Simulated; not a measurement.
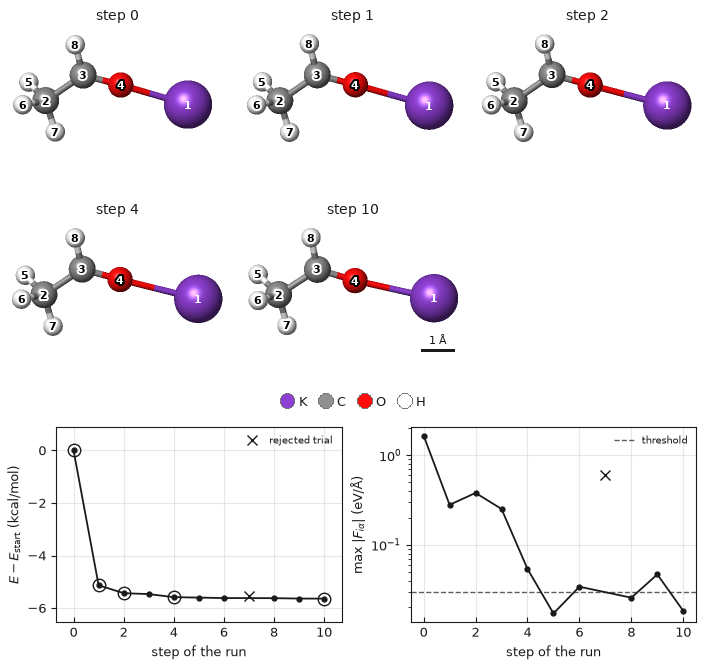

Frames of a relaxation of C$_{2}$H$_{4}$KO (charge +1) (coarse preliminary run), marked on the history of the run. A ball-and-stick model, seen at a tilt.

Method: RKS PBE-D4/def2-SVP.

Input
```yaml
crystal:
  periodic: [false, false, false]
  atoms:
    - {symbol: K, position_ang: [0.165900, 0.477600, -3.431200]}
    - {symbol: C, position_ang: [-0.286100, -0.532900, 0.840100]}
    - {symbol: C, position_ang: [0.328100, 0.514900, 0.009100]}
    - {symbol: O, position_ang: [0.360900, 0.522000, -1.204500]}
    - {symbol: H, position_ang: [-1.144500, -0.097300, 1.360000]}
    - {symbol: H, position_ang: [0.410400, -0.853500, 1.615900]}
    - {symbol: H, position_ang: [-0.614000, -1.385100, 0.244200]}
    - {symbol: H, position_ang: [0.779200, 1.354200, 0.566400]}
basis:
  gaussian: {orbitals: def2-SVP}
total_charge: 1
hamiltonian: {xc: pbe, dispersion: d4}
relax: {f_tol: 0.03, max_steps: 250}
```

Command:
```bash
dft run in.yaml --threads 4 --pin off --events-out ev --progress --plain --max-ram 9574MiB
```

Describe the path.

Answer. K1 moves most after the best rigid fit: 0.37 Å. Largest moves by element: K 0.37 Å, H 0.21 Å, O 0.11 Å, C 0.06 Å. Near-neighbour distances that change, for instance: K1–O4 2.236 → 2.524 Å, C3–H8 1.104 → 1.126 Å, C2–H5 1.094 → 1.113 Å, C3–O4 1.214 → 1.231 Å. Among the angles between lasting bonds that change: K1–O4–C3 173.3° → 175.6°. Over 9 accepted moves (10 points after the start) the energy falls by 5.64 kcal/mol. Largest force component: 1.7 eV/Å at the start, 0.018 eV/Å at the end. The line search rejected the trial step at point 7 of the run, counted from 0. The forces were under the threshold at step 5 (counted from 0), but the run went on from there. From step 0 to 1: K1 moves most (0.20 Å), energy −5.13 kcal/mol. From step 1 to 2: K1 moves most (0.10 Å), energy −0.30 kcal/mol. From step 2 to 4: K1 moves most (0.05 Å), energy −0.15 kcal/mol. From step 4 to 10: H5 moves most (0.10 Å), energy −0.06 kcal/mol.

Time and hardware: the run behind this (8 atoms in its input) took 4.6 s of wall time on 4 threads of AMD EPYC 9R45. The host was shared, so the time is rough. The program was a development build.
